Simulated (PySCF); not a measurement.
**Geometry relaxation of CH6Cl2Ga2**

The run: geometry relaxation of CH6Cl2Ga2, SMILES [CH3][GaH-]1[Cl+][GaH2-][Cl+]1. Method and program: PBE0-D3(BJ)/def2-SVP geometry optimisation, gas phase (PySCF 2.14.0).

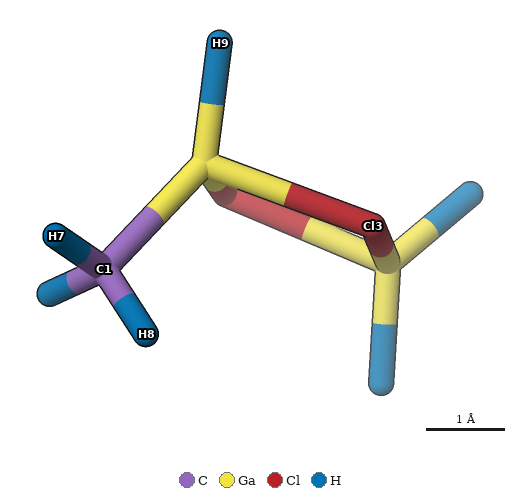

Figure 1. The starting structure (stick view, seen at a tilt; atoms are numbered from 1 in the order of the input). Sticks mark near contacts.

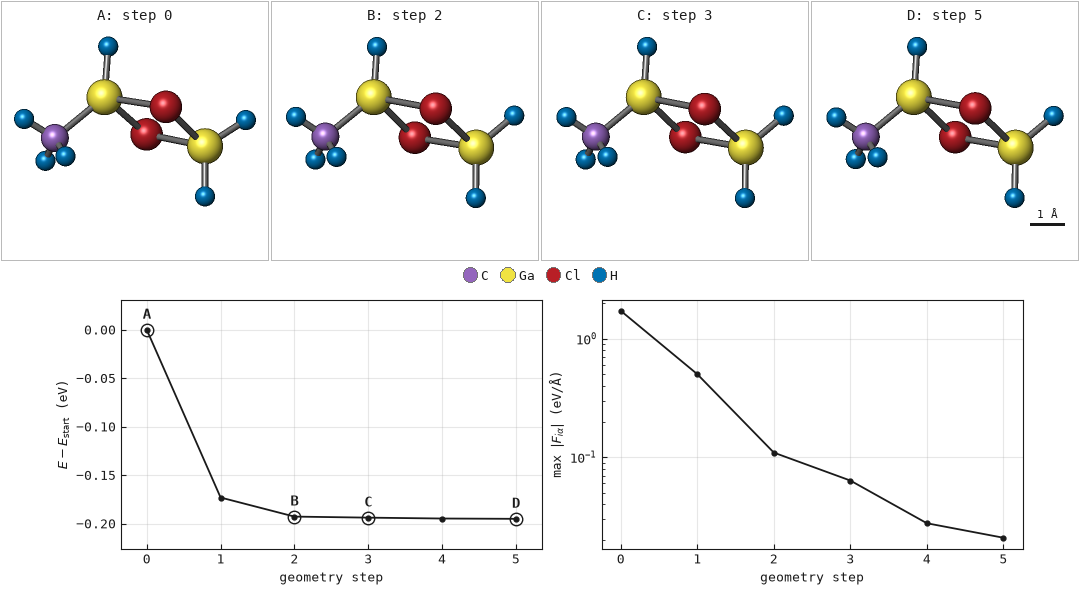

Figure 2. Frames of the relaxation (ball-and-stick view, seen at a tilt) above the curves, on which the letters mark them (steps are counted from 0).

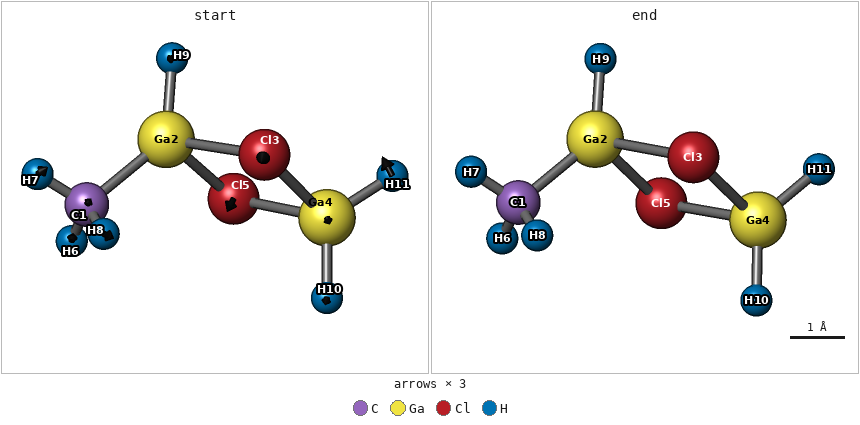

Figure 3. Before (left) and after (right) the relaxation, at one scale (ball-and-stick view, seen at a tilt). The black arrows give the displacements, magnified 3 times. The largest move after the best rigid fit is that of H11, 0.14 Å. Largest moves by element: H 0.14 Å, Cl 0.12 Å, Ga 0.05 Å, C 0.05 Å. Among the contacts that change: Ga4–Cl5 2.289 → 2.368 Å, Ga2–Cl3 2.321 → 2.396 Å, Cl3–Ga4 2.292 → 2.365 Å, C1–Ga2 2.010 → 1.952 Å. Among the angles that change: H10–Ga4–H11 125.0° → 133.1°, Cl5–Ga4–H11 110.9° → 106.3°, Cl3–Ga4–H11 110.0° → 106.6°. The energy falls by 0.195 eV in 5 geometry steps. Largest force component: 1.7 eV/Å at the start, 0.021 eV/Å at the end. (Atoms are counted from 1 in the order of the input.)

The input and output of the run follow.

## Input file
```
{"job": {"xc": "PBE0", "basis": "def2-SVP", "d3": "d3bj", "grid": 1, "shake": 0.01, "kind": "geom"}, "charge": 0, "multiplicity": 1}
C     -2.102940    -0.438950    -0.095680
Ga    -0.638380     0.938020    -0.074940
Cl     0.950590     0.326620     1.502170
Ga     2.456030    -0.333610    -0.094980
Cl     0.960430     0.358020    -1.683540
H     -2.190600    -0.880110    -1.088200
H     -3.092260     0.010080     0.133450
H     -1.897120    -1.193020     0.628960
H     -0.576070     2.503550    -0.024790
H      2.500480    -1.884650    -0.109850
H      3.667950     0.568220    -0.068330
```

The first line tells a small driver script what to run in PySCF; the rest is the geometry in Å.

Launched with:
```bash
OMP_NUM_THREADS=1 python <driver script> task.json out
```

## The program's output
```
step   0  E = -4810.28722026  max force = 0.033413
step   1  E = -4810.29358117  max force = 0.009759
step   2  E = -4810.29430457  max force = 0.002125
step   3  E = -4810.29434423  max force = 0.001235
step   4  E = -4810.29437764  max force = 0.000540
step   5  E = -4810.29438938  max force = 0.000407
optimisation converged
```

## Trajectory as extended XYZ (Å, eV, eV/Å), 6 frames, from step=0 to step=5
```
11
Properties=species:S:1:pos:R:3:forces:R:3 step=0 energy=-130894.58242
C    -2.1029   -0.4390   -0.0957   -0.1365   1.7182  -0.5026
Ga   -0.6384    0.9380   -0.0749   -1.0543  -0.0285  -0.0440
Cl    0.9506    0.3266    1.5022   -0.0345  -0.0583   1.0113
Ga    2.4560   -0.3336   -0.0950    0.3271  -0.8501   0.0004
Cl    0.9604    0.3580   -1.6835   -0.1316   0.0219  -0.9094
H    -2.1906   -0.8801   -1.0882    0.1344  -0.2265  -0.3108
H    -3.0923    0.0101    0.1335    0.3603  -0.0026   0.0328
H    -1.8971   -1.1930    0.6290    0.2916  -0.9336   0.7786
H    -0.5761    2.5036   -0.0248   -0.1383  -0.1301  -0.0539
H     2.5005   -1.8846   -0.1099   -0.1375  -0.1456  -0.0055
H     3.6679    0.5682   -0.0683    0.5194   0.6353   0.0032
11
Properties=species:S:1:pos:R:3:forces:R:3 step=1 energy=-130894.75551
C    -2.1432   -0.2264   -0.0277   -0.0108  -0.5018   0.1484
Ga   -0.5978    0.9430   -0.1268    0.2603   0.0838   0.0705
Cl    0.9766    0.1799    1.5560   -0.0260  -0.0014  -0.2614
Ga    2.4922   -0.5506   -0.1326    0.0998   0.2395   0.0220
Cl    0.9439    0.1745   -1.8069   -0.0072  -0.0436   0.2245
H    -2.3358   -0.7026   -1.0031    0.0005   0.0385   0.0601
H    -3.0408    0.3308    0.2788    0.0205   0.0244  -0.0134
H    -1.9532   -1.0278    0.7161   -0.0699   0.2185  -0.2331
H    -0.4411    2.4858   -0.1527    0.0521   0.0918   0.0002
H     2.4389   -2.1088   -0.1499   -0.0183   0.0585   0.0062
H     3.6978    0.4702   -0.1269   -0.3010  -0.2082  -0.0239
11
Properties=species:S:1:pos:R:3:forces:R:3 step=2 energy=-130894.77519
C    -2.1090   -0.2439   -0.0410    0.0049  -0.0598   0.0745
Ga   -0.5902    0.9824   -0.0919    0.0562  -0.0213  -0.0024
Cl    0.9901    0.2224    1.5653   -0.0535   0.0123  -0.1093
Ga    2.4584   -0.5525   -0.1298   -0.0531   0.0417  -0.0209
Cl    0.8929    0.1553   -1.7792    0.0831   0.0063   0.0736
H    -2.2703   -0.7066   -1.0261    0.0243   0.0425  -0.0138
H    -3.0256    0.2874    0.2545   -0.0180  -0.0108   0.0026
H    -1.9162   -1.0473    0.6867   -0.0011   0.0310  -0.0223
H    -0.4298    2.5321   -0.1224    0.0105  -0.0375   0.0100
H     2.3844   -2.1060   -0.1144   -0.0114  -0.0008   0.0123
H     3.6529    0.4447   -0.1771   -0.0420  -0.0036  -0.0042
11
Properties=species:S:1:pos:R:3:forces:R:3 step=3 energy=-130894.77627
C    -2.0967   -0.2514   -0.0393   -0.0137   0.0505  -0.0217
Ga   -0.5894    0.9897   -0.1111   -0.0019  -0.0401   0.0484
Cl    0.9585    0.2153    1.5536    0.0137   0.0189  -0.0200
Ga    2.4451   -0.5501   -0.1220   -0.0635  -0.0294  -0.0069
Cl    0.9146    0.1777   -1.7831    0.0169   0.0064   0.0117
H    -2.2586   -0.7114   -1.0247   -0.0089   0.0069  -0.0254
H    -3.0172    0.2696    0.2637   -0.0053  -0.0124  -0.0081
H    -1.8885   -1.0504    0.6853    0.0279  -0.0223   0.0202
H    -0.4285    2.5379   -0.1333    0.0004  -0.0162  -0.0070
H     2.3630   -2.1028   -0.1161   -0.0037  -0.0067   0.0098
H     3.6353    0.4437   -0.1487    0.0381   0.0443  -0.0011
11
Properties=species:S:1:pos:R:3:forces:R:3 step=4 energy=-130894.77718
C    -2.0978   -0.2545   -0.0455   -0.0093   0.0277  -0.0100
Ga   -0.5902    0.9852   -0.1028   -0.0061  -0.0178   0.0268
Cl    0.9663    0.2267    1.5568   -0.0102   0.0071   0.0069
Ga    2.4451   -0.5464   -0.1191   -0.0191  -0.0187  -0.0124
Cl    0.9124    0.1756   -1.7766    0.0151   0.0037  -0.0071
H    -2.2536   -0.7061   -1.0362   -0.0021   0.0014  -0.0090
H    -3.0214    0.2620    0.2559    0.0036  -0.0092  -0.0003
H    -1.8898   -1.0579    0.6748    0.0092  -0.0227   0.0041
H    -0.4308    2.5321   -0.1252   -0.0002   0.0100  -0.0076
H     2.3622   -2.0995   -0.1016    0.0007   0.0015   0.0065
H     3.6350    0.4507   -0.1561    0.0185   0.0171   0.0021
11
Properties=species:S:1:pos:R:3:forces:R:3 step=5 energy=-130894.77750
C    -2.0955   -0.2605   -0.0530    0.0025  -0.0001  -0.0042
Ga   -0.5925    0.9846   -0.0992   -0.0084   0.0080   0.0143
Cl    0.9645    0.2358    1.5603   -0.0134   0.0012   0.0209
Ga    2.4429   -0.5416   -0.1134    0.0160  -0.0002  -0.0111
Cl    0.9154    0.1809   -1.7723    0.0074   0.0022  -0.0121
H    -2.2462   -0.7042   -1.0484   -0.0005   0.0002   0.0005
H    -3.0227    0.2478    0.2500    0.0022  -0.0033   0.0063
H    -1.8835   -1.0692    0.6613   -0.0018  -0.0080  -0.0129
H    -0.4375    2.5325   -0.1210   -0.0035   0.0035  -0.0081
H     2.3577   -2.0946   -0.0879    0.0028   0.0036   0.0017
H     3.6348    0.4564   -0.1521   -0.0033  -0.0070   0.0046
```

## Summary

| quantity | value |
| --- | --- |
| outcome | converged |
| total energy | −4810.294389 hartree |
| dipole moment | 0.99 D |
| point group | C1 |
| hardware | 1 CPU thread, shared host |
| wall time | 78 s |
| peak memory | 0.64 GiB |

Hardware used: one thread of Arm Neoverse V2. The machine was shared with other jobs.
